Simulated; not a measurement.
## Electronic structure of AlB2FH4 in real space

Input

```
crystal:
  periodic: [false, false, false]
  atoms:
    - symbol: Al
      position_ang: [-0.408425, 0.554352, 0.135150]
    - symbol: B
      position_ang: [-0.089188, -1.347543, -0.536126]
    - symbol: B
      position_ang: [0.735117, -0.988205, 0.829427]
    - symbol: F
      position_ang: [-0.577351, 2.171553, -0.188437]
    - symbol: H
      position_ang: [1.251253, 0.191351, 0.864190]
    - symbol: H
      position_ang: [-0.126011, -0.409031, -1.417488]
    - symbol: H
      position_ang: [0.946633, -1.590647, 1.847750]
    - symbol: H
      position_ang: [-0.709357, -2.312461, -0.895375]
basis:
  gaussian: {orbitals: def2-TZVPD}
total_charge: 0
hamiltonian: {xc: {name: PBE0}}
output: {forces: true, orbitals: {seedname: orbitals}}
```

Run with:

```sh
dft run input.yaml --threads 2 --pin off --max-ram 4350MiB --events-out events.jsonl --progress --plain --runs-dir runs
```

Geometry: PBE0-D3(BJ)/def2-SVP.

Method: isolated molecule in a Gaussian basis; Kohn-Sham density functional theory, functional PBE0.

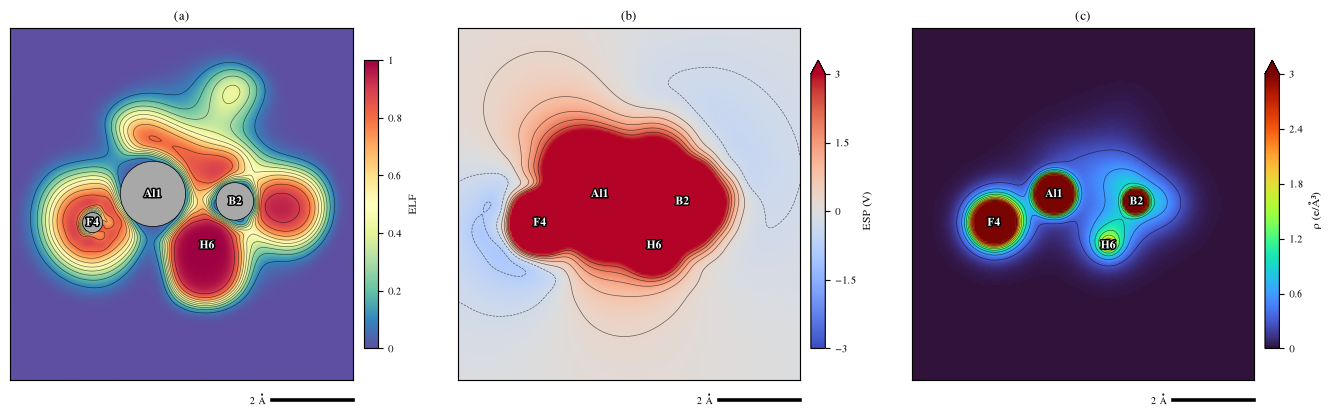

Figure 1. (a) ELF; (b) electrostatic potential; (c) total electron density on the plane of atoms F4, Al1 and H6. Grey discs cover the atomic cores in the ELF map.

> Read the bonding off the picture.

The plane passes through Al, B, F and H nuclei. Al–F (1.66 Å): ρ is about 0.91 e/Å³ halfway; the ELF peaks at about 0.85 in the valence shell of F, 0.5 Å from its nucleus, and is about 0.35 at the midpoint. Al–B (2.04 Å): ρ at the midpoint is about 0.48 e/Å³; the ELF peaks at about 0.60 in the valence shell of B, 0.9 Å from its nucleus, and is about 0.50 at the midpoint. Al–H (1.85 Å): the density is about 0.35 e/Å³ at the midpoint; the ELF climbs to about 1 towards the hydrogen. The ELF also peaks beside F4, away from the bonds: lone-pair regions. In this plane, outside the dense part of the molecule, the potential is most negative (−1.0 V) near F4.

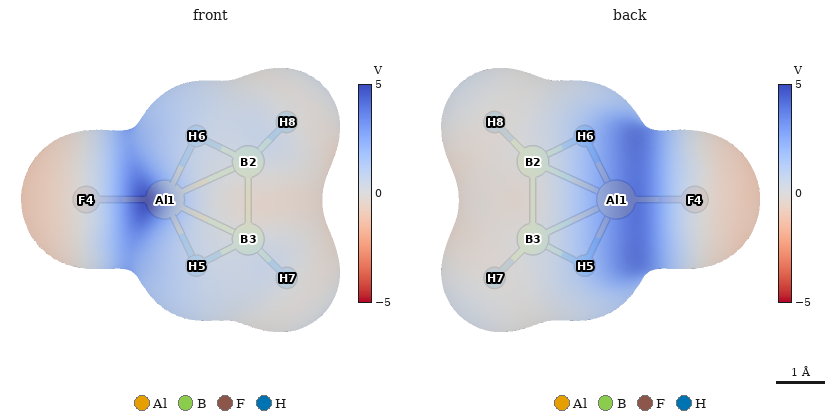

Figure 2. The molecular electrostatic potential painted on the density surface at 0.004 e/bohr³, seen from the front and from behind; red is negative and blue positive.

> Where is the surface potential most negative and most positive?

The most negative region (about −0.9 V, or −21 kcal/mol for a unit charge) lies over F4, the most positive (about +4.3 V, or +99 kcal/mol for a unit charge) over Al1.

> How polar is the molecule by this calculation?

Its dipole moment is 0.83 D.

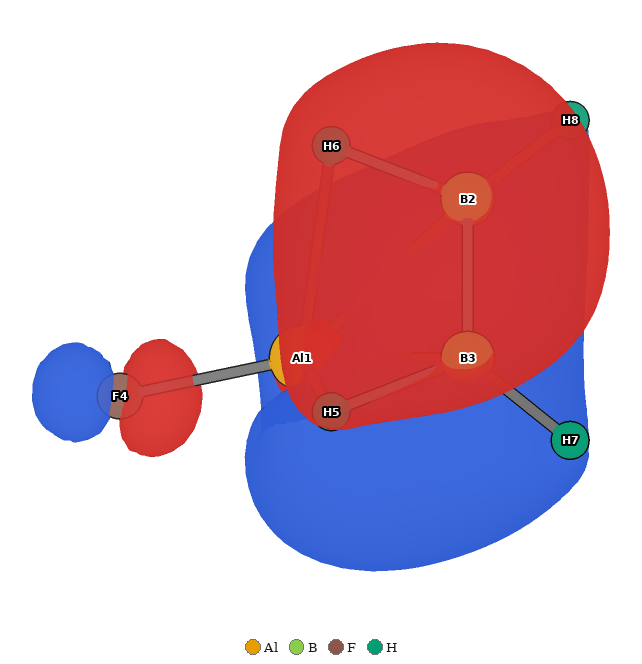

Figure 3. One frontier orbital at ±0.08 Å⁻³ᐟ² (red and blue are the two phases), seen at a tilt.

> Which orbital is it: HOMO or LUMO?

The HOMO, at −7.26 eV. It lies mainly on Al1 (about 30 %), B2 (about 30 %) and B3 (about 30 %).

The run behind this (8 atoms in its input) took 2.9 s (wall time) on 2 threads of Intel Xeon Platinum 8488C (Sapphire Rapids). The host was shared, so the time is rough. The program was a development build.
